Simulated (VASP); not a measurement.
# Pb (Lead) with PBE: from relaxation to properties, part 2 of 3

How well does PBE reproduce what experiment finds for Pb (Lead)? The cell is relaxed first, and properties follow on it. The start is a cell from a database of measured crystal structures.

VASP 6.6.1; PBE; plane waves and PAW (Pb_d).

Still holding for the runs below: The k-mesh is coarse for a metal.

So far. Step 2 (Relaxing cell and atoms (PBE)): It ends with forces that vanish by symmetry and a pressure of 0.03 GPa. The volume lies +6.0 % from that of the database's start. Step 3 (Second relaxation): It ends with forces that vanish by symmetry and a pressure of -0.03 GPa. The relaxed cell has a = 5.054 Å (conventional setting).

## 4. Density, ELF and potential (PBE)

A single point on the relaxed cell gives a clean self-consistent state, with density, ELF and potential written out.

Contents of INCAR:

```
SYSTEM = Pb
PREC = Accurate
ENCUT = 400
EDIFF = 1E-06
NELM = 100
ISMEAR = 1
SIGMA = 0.2
LREAL = .FALSE.
ALGO = Normal
GGA = PE
NBANDS = 13
LORBIT = 11
LWAVE = .FALSE.
LCHARG = .TRUE.
ISIF = 2
LELF = .TRUE.
LVHAR = .TRUE.
```

Contents of POSCAR:

```
Pb
1.0
    0.0000000000      2.5268249793      2.5268249793
    2.5268249793      0.0000000000      2.5268249793
    2.5268249793      2.5268249793      0.0000000000
Pb
1
Direct
    0.0000000000      0.0000000000      0.0000000000
```

Contents of KPOINTS:

```
Automatic mesh
0
Gamma
7 7 7
0 0 0
```

The projector-augmented-wave data sets are Pb_d (PBE family, release 64).

The run is started by

```sh
$ mpirun -np 2 vasp_std
```

The log of the run:

```text
[banner, memory and clock lines left out]
running    2 mpi-ranks, on    1 nodes
 distrk:  each k-point on    2 cores,    1 groups
 distr:  one band on    1 cores,    2 groups

 POSCAR found type information on POSCAR Pb
 POSCAR found :  1 types and       1 ions
 LDA part: xc-table for (Slater+PW92), standard interpolation
|                                                                             |
|           W    W    AA    RRRRR   N    N  II  N    N   GGGG   !!!           |
|           W    W   A  A   R    R  NN   N  II  NN   N  G    G  !!!           |
|           W    W  A    A  R    R  N N  N  II  N N  N  G       !!!           |
|           W WW W  AAAAAA  RRRRR   N  N N  II  N  N N  G  GGG   !            |
|           WW  WW  A    A  R   R   N   NN  II  N   NN  G    G                |
|           W    W  A    A  R    R  N    N  II  N    N   GGGG   !!!           |
|                                                                             |
|     The number of bands has been changed from the values supplied in        |
|     The orbitals not found in the WAVECAR file will be initialized with     |
|     random numbers, which is usually adequate. For correlated               |
|     calculations, however, you should redo the groundstate calculation.     |
|     I found NBANDS = 13. Now, NBANDS = 14.                                  |
|                                                                             |

 POSCAR, INCAR and KPOINTS ok, starting setup
 FFT: planning ... GRIDC
 FFT: planning ... GRID_SOFT
 FFT: planning ... GRID
 WAVECAR not read
 entering main loop
       N       E                     dE             d eps       ncg     rms          rms(c)
DAV:   1     0.102740753932E+03    0.10274E+03   -0.59621E+03   578   0.955E+02
DAV:   2     0.165324701475E+01   -0.10109E+03   -0.97828E+02   614   0.280E+02
DAV:   3    -0.347037158956E+01   -0.51236E+01   -0.51143E+01   710   0.677E+01
DAV:   4    -0.358345489600E+01   -0.11308E+00   -0.11306E+00   696   0.107E+01
DAV:   5    -0.358751004352E+01   -0.40551E-02   -0.40548E-02   772   0.179E+00    0.462E-01
DAV:   6    -0.358016929691E+01    0.73407E-02   -0.10672E-02   706   0.167E+00    0.235E-01
DAV:   7    -0.357861290380E+01    0.15564E-02   -0.47807E-03   728   0.103E+00    0.856E-02
DAV:   8    -0.357862442438E+01   -0.11521E-04   -0.39891E-04   758   0.296E-01    0.101E-02
DAV:   9    -0.357862280672E+01    0.16177E-05   -0.10469E-05   740   0.508E-02    0.473E-03
DAV:  10    -0.357862233969E+01    0.46703E-06   -0.10502E-06   688   0.976E-03
   1 F= -.35786223E+01 E0= -.35787753E+01  d E =0.458859E-03
```

Run time: 1.8 s. Hardware: 2 MPI ranks of Intel Xeon 6975P-C (Granite Rapids), shared host; peak memory 0.22 GiB; 2.4 s of CPU time.

From OUTCAR (step 4):

```text
  LATTYP: Found a face centered cubic cell.
 ALAT       =     5.0536499586

The static configuration has the point symmetry O_h .

 Found     20 irreducible k-points:

   k-points           NKPTS =     20   k-points in BZ     NKDIM =     20   number of bands    NBANDS=     14

   ENCUT  =  400.0 eV  29.40 Ry    5.42 a.u.   5.83  5.83  5.83*2*pi/ulx,y,z

   NELECT =      14.0000    total number of electrons

 E-fermi :   6.5048

 k-point     1 :       0.0000    0.0000    0.0000
  band No.  band energies     occupation
    ...
      2     -10.4177      2.00000
      3     -10.4177      2.00000
      4     -10.3018      2.00000
      5     -10.3018      2.00000
      6      -4.7398      2.00000
      7      13.5444      0.00000
      8      13.5444      0.00000
      9      13.5444      0.00000
     10      16.3234      0.00000
     11      17.1601      0.00000
    ...

 k-point     2 :       0.1429    0.0000    0.0000
  band No.  band energies     occupation
    ...
      2     -10.3975      2.00000
      3     -10.3975      2.00000
      4     -10.2999      2.00000
      5     -10.2999      2.00000
      6      -4.3725      2.00000
      7      10.3730     -0.00000
      8      13.1375      0.00000
      9      13.1375      0.00000
     10      15.6652      0.00000
     11      18.7258      0.00000
    ...

  Total       -0.0042479     -0.0042479     -0.0042479      0.0000000      0.0000000      0.0000000
  in kB       -0.2109262     -0.2109262     -0.2109262      0.0000000      0.0000000      0.0000000
  external PRESSURE =      -0.2109262 kB  Pullay stress =       0.0000000 kB

  energy-cutoff  :      400.00
  volume of cell :       32.27
      direct lattice vectors                 reciprocal lattice vectors
     0.000000000  2.526824979  2.526824979    -0.197876784  0.197876784  0.197876784
     2.526824979  0.000000000  2.526824979     0.197876784 -0.197876784  0.197876784
     2.526824979  2.526824979  0.000000000     0.197876784  0.197876784 -0.197876784

 POSITION                                       TOTAL-FORCE (eV/Angst)
 -----------------------------------------------------------------------------------
      0.00000      0.00000      0.00000        -0.000000      0.000000     -0.000000
 -----------------------------------------------------------------------------------
    total drift:                               -0.000000      0.000000     -0.000000

  FREE ENERGIE OF THE ION-ELECTRON SYSTEM (eV)
  ---------------------------------------------------
  free  energy   TOTEN  =        -3.5786223397 eV

  energy  without entropy=       -3.5790811984  energy(sigma->0) =       -3.57877529

[... 5 parts as in an earlier step ...]

[... 5 further parts left out ...]
```

Numbers from this step:

```yaml
scf_cycles: 10
bands: 14
pressure: -0.02109 GPa
```

Valence electrons inside each PAW sphere by angular momentum. Sphere charges, by row:

```
atom  s (e)  p (e)  d (e)  tot (e)
 Pb1   1.41  0.715  9.806    11.93
```

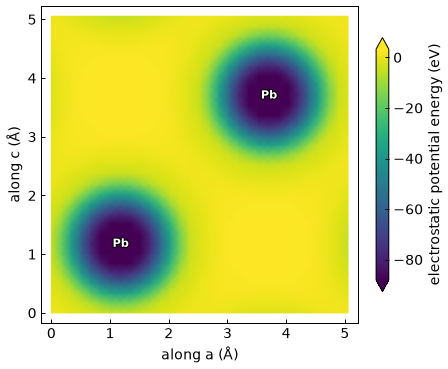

Electrostatic potential energy in the ac plane of the conventional cell at fractional y = 0.000, with atoms of Pb within 0.2 Å of it. With pseudopotentials it is smooth inside the atoms' cores, unlike the true potential. The map starts off the cell's origin, so that atoms lie inside it.

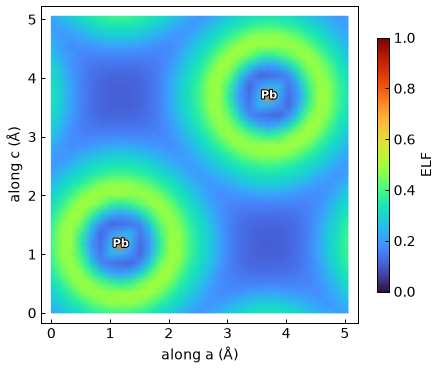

ELF in the ac plane of the conventional cell at fractional y = 0.000, with atoms of Pb within 0.2 Å of it. It is the smooth field of the valence electrons, not physical close to the nuclei. The map starts off the cell's origin, so that atoms lie inside it.

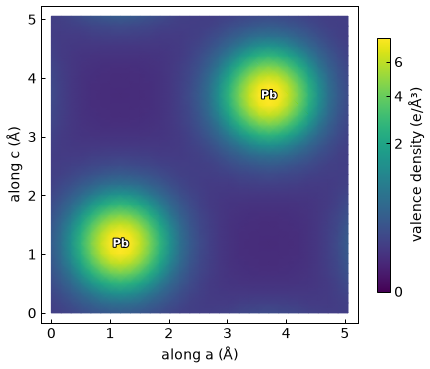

Valence density in the ac plane of the conventional cell at fractional y = 0.000, with atoms of Pb within 0.2 Å of it. It is the smooth field of the valence electrons, not physical close to the nuclei. The map starts off the cell's origin, so that atoms lie inside it. The colour scale is stretched toward low values.

In this run the pressure is -0.02 GPa, small enough to go on.

## 5. Bands along the symmetry lines (PBE)

Levels along the symmetry lines show where the bands peak and cross; KPOINTS_OPT computes them in the converged potential.

Contents of INCAR:

```
SYSTEM = Pb
PREC = Accurate
ENCUT = 400
EDIFF = 1E-06
NELM = 100
ISMEAR = 1
SIGMA = 0.2
LREAL = .FALSE.
ALGO = Normal
GGA = PE
NBANDS = 18
LORBIT = 11
LWAVE = .FALSE.
LCHARG = .FALSE.
KPAR = 2
```

POSCAR is that of step 4.

KPOINTS is that of step 4.

Contents of KPOINTS_OPT:

```
Line mode
16
Line-mode
Reciprocal
  0.00000000   0.00000000   0.00000000 GAMMA
  0.50000000   0.00000000   0.50000000 X

  0.50000000   0.00000000   0.50000000 X
  0.50000000   0.25000000   0.75000000 W

  0.50000000   0.25000000   0.75000000 W
  0.37500000   0.37500000   0.75000000 K

  0.37500000   0.37500000   0.75000000 K
  0.00000000   0.00000000   0.00000000 GAMMA

  0.00000000   0.00000000   0.00000000 GAMMA
  0.50000000   0.50000000   0.50000000 L

  0.50000000   0.50000000   0.50000000 L
  0.62500000   0.25000000   0.62500000 U

  0.62500000   0.25000000   0.62500000 U
  0.50000000   0.25000000   0.75000000 W

  0.50000000   0.25000000   0.75000000 W
  0.50000000   0.50000000   0.50000000 L

  0.50000000   0.50000000   0.50000000 L
  0.37500000   0.37500000   0.75000000 K

  0.62500000   0.25000000   0.62500000 U
  0.50000000   0.00000000   0.50000000 X
```

The run is started by

```sh
$ mpirun -np 2 vasp_std
```

The log of the run:

```text
[... set-up lines as in an earlier step ...]
 entering main loop
       N       E                     dE             d eps       ncg     rms          rms(c)
DAV:   1     0.110338724568E+03    0.11034E+03   -0.56197E+03   746   0.758E+02
DAV:   2     0.300322483793E+01   -0.10734E+03   -0.10070E+03   772   0.231E+02
DAV:   3    -0.344856133749E+01   -0.64518E+01   -0.64162E+01   882   0.609E+01
DAV:   4    -0.358271045268E+01   -0.13415E+00   -0.13408E+00   954   0.868E+00
DAV:   5    -0.358755447455E+01   -0.48440E-02   -0.48436E-02   954   0.164E+00    0.462E-01
DAV:   6    -0.358015445546E+01    0.74000E-02   -0.88619E-03   920   0.131E+00    0.236E-01
DAV:   7    -0.357861076782E+01    0.15437E-02   -0.39528E-03   946   0.790E-01    0.862E-02
DAV:   8    -0.357862289884E+01   -0.12131E-04   -0.36617E-04   962   0.220E-01    0.962E-03
DAV:   9    -0.357862282109E+01    0.77756E-07   -0.67305E-06  1044   0.314E-02
   1 F= -.35786228E+01 E0= -.35787760E+01  d E =0.459664E-03
 Start KPOINTS_OPT (optional k-point list driver)
k-point batch [1-20\160]
       N       E                     dE             ncg
DAV:   1     0.372428191456E+03   -0.61834E+04      748
DAV:   2    -0.172759600009E+04   -0.21000E+04      744
DAV:   3    -0.185566822061E+04   -0.12807E+03      936
DAV:   4    -0.185844656140E+04   -0.27783E+01      946
DAV:   5    -0.185853784954E+04   -0.91288E-01     1020
DAV:   6    -0.185854075458E+04   -0.29050E-02      916
DAV:   7    -0.185854088194E+04   -0.12736E-03     1010
DAV:   8    -0.185854088241E+04   -0.47395E-06      776
[...]
k-point batch [141-160\160]
       N       E                     dE             ncg
DAV:   1     0.297661998275E+03   -0.98672E+04      780
DAV:   2    -0.178543677118E+04   -0.20831E+04      796
DAV:   3    -0.190858479389E+04   -0.12315E+03      962
DAV:   4    -0.191114181137E+04   -0.25570E+01     1000
DAV:   5    -0.191124053771E+04   -0.98726E-01     1064
DAV:   6    -0.191124335528E+04   -0.28176E-02     1094
DAV:   7    -0.191124340295E+04   -0.47674E-04     1056
DAV:   8    -0.191124340478E+04   -0.18319E-05      858
DAV:   9    -0.191124340482E+04   -0.41099E-07      760
```

It took 6.8 s on 2 MPI ranks; peak memory 0.26 GiB; 11 s of CPU time.

OUTCAR, selected parts (step 5):

```text
   k-points           NKPTS =     20   k-points in BZ     NKDIM =     20   number of bands    NBANDS=     18

   NELECT =      14.0000    total number of electrons

 E-fermi :   6.5048

 k-point     1 :       0.0000    0.0000    0.0000
  band No.  band energies     occupation
    ...
      2     -10.4184      2.00000
      3     -10.4184      2.00000
      4     -10.3025      2.00000
      5     -10.3025      2.00000
      6      -4.7399      2.00000
      7      13.5440      0.00000
      8      13.5440      0.00000
      9      13.5440      0.00000
     10      16.3240      0.00000
     11      17.1605      0.00000
    ...

  Total       -0.0066474     -0.0066474     -0.0066474     -0.0000000     -0.0000000     -0.0000000
  in kB       -0.3300701     -0.3300701     -0.3300701     -0.0000000     -0.0000000     -0.0000000
  external PRESSURE =      -0.3300701 kB  Pullay stress =       0.0000000 kB

 POSITION                                       TOTAL-FORCE (eV/Angst)
 -----------------------------------------------------------------------------------
      0.00000      0.00000      0.00000         0.000000     -0.000000      0.000000
 -----------------------------------------------------------------------------------
    total drift:                                0.000000      0.000000     -0.000000

  FREE ENERGIE OF THE ION-ELECTRON SYSTEM (eV)
  ---------------------------------------------------
  free  energy   TOTEN  =        -3.5786228211 eV

  energy  without entropy=       -3.5790824854  energy(sigma->0) =       -3.57877604

[... 8 parts as in an earlier step ...]

[... 8 further parts left out ...]
```

Spin-orbit coupling is off here; with elements this heavy it splits and shifts levels by tenths of an eV or more.

Numbers from this step:

| Quantity | Value |
| --- | --- |
| SCF cycles | 9 |
| bands | 18 |
| pressure | -0.03301 GPa |

The electronic bands at the labelled points (eV, zero at the Fermi level; # counts the bands kept):

```
    point      #1     #2     #3    #4     #5     #6
        Γ  -11.24   7.04   7.04  7.04   9.82  10.66
        X   -6.70  -2.93   2.08  2.08   5.30   6.56
        W   -6.61  -1.15  -1.15  0.42  10.48  11.92
        K   -6.78  -2.00  -1.01  2.94   6.39  11.07
        Γ  -11.24   7.04   7.04  7.04   9.82  10.66
        L   -7.97  -3.80   5.35  5.35   9.03   9.29
        U   -6.78  -2.00  -1.01  2.94   6.39  11.07
        W   -6.61  -1.15  -1.15  0.42  10.48  11.92
        L   -7.97  -3.80   5.35  5.35   9.03   9.29
        K   -6.78  -2.00  -1.01  2.94   6.39  11.07
jump to U   -6.78  -2.00  -1.01  2.94   6.39  11.07
        X   -6.70  -2.93   2.08  2.08   5.30   6.56
```

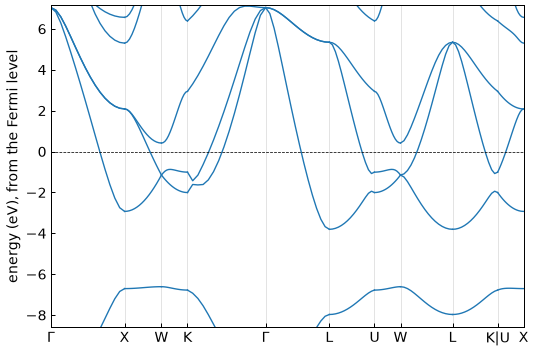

Electronic bands along the path.

There is no gap at this level.

## 6. Density of states (PBE)

Here the states are counted by energy and projected on the atoms. The mesh is finer than in the run before.

INCAR: that of step 5 with these lines changed.

```diff
@@ -5,3 +5,3 @@
 NELM = 100
-ISMEAR = 1
+ISMEAR = -5
 SIGMA = 0.2
@@ -15 +15,2 @@
 KPAR = 2
+NEDOS = 2001
```

POSCAR is that of step 5.

Contents of KPOINTS:

```
Automatic mesh
0
Gamma
10 10 10
0 0 0
```

The run is started by

```sh
$ mpirun -np 2 vasp_std
```

The log of the run:

```text
[... set-up lines as in an earlier step ...]
 entering main loop
       N       E                     dE             d eps       ncg     rms          rms(c)
DAV:   1     0.109953033021E+03    0.10995E+03   -0.55196E+03  1728   0.743E+02
DAV:   2     0.295941412193E+01   -0.10699E+03   -0.10058E+03  1836   0.237E+02
DAV:   3    -0.343798936405E+01   -0.63974E+01   -0.63627E+01  2128   0.611E+01
DAV:   4    -0.356967699413E+01   -0.13169E+00   -0.13167E+00  2168   0.867E+00
DAV:   5    -0.357442441305E+01   -0.47474E-02   -0.47502E-02  2324   0.167E+00    0.471E-01
DAV:   6    -0.356664002387E+01    0.77844E-02   -0.93630E-03  2178   0.134E+00    0.242E-01
DAV:   7    -0.356497248380E+01    0.16675E-02   -0.41507E-03  2286   0.809E-01    0.891E-02
DAV:   8    -0.356499408713E+01   -0.21603E-04   -0.37882E-04  2344   0.224E-01    0.971E-03
DAV:   9    -0.356499362252E+01    0.46461E-06   -0.67694E-06  2370   0.318E-02
   1 F= -.35649936E+01 E0= -.35649936E+01  d E =0.000000E+00
 -----------------------------------------------------------------------------
|                                                                             |
|           W    W    AA    RRRRR   N    N  II  N    N   GGGG   !!!           |
|           W    W   A  A   R    R  NN   N  II  NN   N  G    G  !!!           |
|           W    W  A    A  R    R  N N  N  II  N N  N  G       !!!           |
|           W WW W  AAAAAA  RRRRR   N  N N  II  N  N N  G  GGG   !            |
|           WW  WW  A    A  R   R   N   NN  II  N   NN  G    G                |
|           W    W  A    A  R    R  N    N  II  N    N   GGGG   !!!           |
|                                                                             |
|     Tetrahedron method does not include variations of the Fermi             |
|     occupations, so forces and stress will be inaccurate. We suggest        |
|     using a different smearing scheme ISMEAR = 1 or 2 for metals in         |
|     relaxations.                                                            |
|                                                                             |
 -----------------------------------------------------------------------------
```

Wall time 3 s (2 MPI ranks); peak memory 0.26 GiB.

From OUTCAR (step 6):

```text
   k-points           NKPTS =     47   k-points in BZ     NKDIM =     47   number of bands    NBANDS=     18

   NELECT =      14.0000    total number of electrons

 E-fermi :   6.6689

 k-point     1 :       0.0000    0.0000    0.0000
  band No.  band energies     occupation
    ...
      2     -10.4247      2.00000
      3     -10.4247      2.00000
      4     -10.3094      2.00000
      5     -10.3094      2.00000
      6      -4.7417      2.00000
      7      13.5422      0.00000
      8      13.5422      0.00000
      9      13.5422      0.00000
     10      16.3241      0.00000
     11      17.1619      0.00000
    ...

  Total       -0.0535793     -0.0535793     -0.0535793      0.0000000     -0.0000000     -0.0000000
  in kB       -2.6604320     -2.6604320     -2.6604320      0.0000000     -0.0000000     -0.0000000
  external PRESSURE =      -2.6604320 kB  Pullay stress =       0.0000000 kB

 POSITION                                       TOTAL-FORCE (eV/Angst)
 -----------------------------------------------------------------------------------
      0.00000      0.00000      0.00000         0.000000      0.000000      0.000000
 -----------------------------------------------------------------------------------
    total drift:                                0.000000      0.000000     -0.000000

  FREE ENERGIE OF THE ION-ELECTRON SYSTEM (eV)
  ---------------------------------------------------
  free  energy   TOTEN  =        -3.5649936225 eV

  energy  without entropy=       -3.5649936225  energy(sigma->0) =       -3.56499362

[... 6 parts as in an earlier step ...]

[... 10 further parts left out ...]
```

With tetrahedra the forces and stress of a metal are not exact derivatives of the energy.

Numbers from this step:

- irreducible k-points: 47
- free energy (TOTEN): -3.565 eV
- Fermi energy: 6.669 eV
- pressure: -0.2660 GPa
- DOS at the Fermi level: 0.5556 states/eV/cell

The density of states has structure finer than the step of the table below, so its rows give means over 2 eV, whole bins alone (the curve runs from -12.0 to 7.94 eV). Peaks (eV: height): total -8.1: 0.856, -7.0: 1.00, -1.9: 1.15, 2.1: 0.914; Pb p -1.9: 0.396, 2.1: 0.382; Pb s -7.0: 0.748; Pb d -1.9: 0.0146, 1.6: 0.0242.

States under -12.0 eV and over 7.9 eV are left out. Table of density of states by energy, zero at the Fermi level; means over each step; values in states/eV/cell:

```
energy (eV)   total     Pb p     Pb s     Pb d
        -10   0.263  0.00567    0.149   9.9e-4
         -8   0.668   0.0110    0.448  0.00511
         -6  0.0533   2.7e-4   0.0402   2.8e-4
         -4  0.0787   0.0258  0.00211   5.2e-4
         -2   0.648    0.220   0.0383  0.00683
          0   0.550    0.199   0.0315   0.0127
          2   0.780    0.318   0.0205   0.0219
          4   0.677    0.328   0.0101   0.0172
          6   0.426    0.160   0.0102   0.0260
```

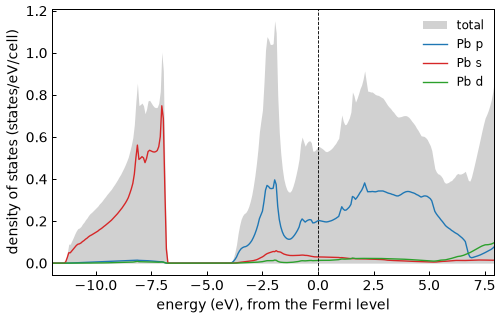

Density of states, plotted against energy.

The finer mesh and the other smearing move the Fermi level by +0.16 eV from the 7×7×7 run, one measure of the sampling error in the zero of the bands above. Of the states within 0.3 eV of the Fermi level, the largest shares in the PAW spheres are Pb p 36 % and Pb s 5 %. The rest lies in smaller channels or between the spheres.

(Part 2 of 3 ends here.)

[Lines on the potential files, build, host, timing and source positions are cut from VASP's logs without a mark.]

[Logs are printed without paths, hosts, clocks, repeated set-up lines and the standing remarks that a program may print on its own settings, such as how far it seeks lower states.]

[Hosts, paths, dates, database ids (printed as entryN), source tags and the programs' standing remarks are cut or masked in the printed files.]

[A measured line is paired with the nearest computed mode of its activity, which favours agreement.]

[In band tables of VASP the shares of atoms and orbitals are scaled to a sum of 1 inside the atoms' spheres.]
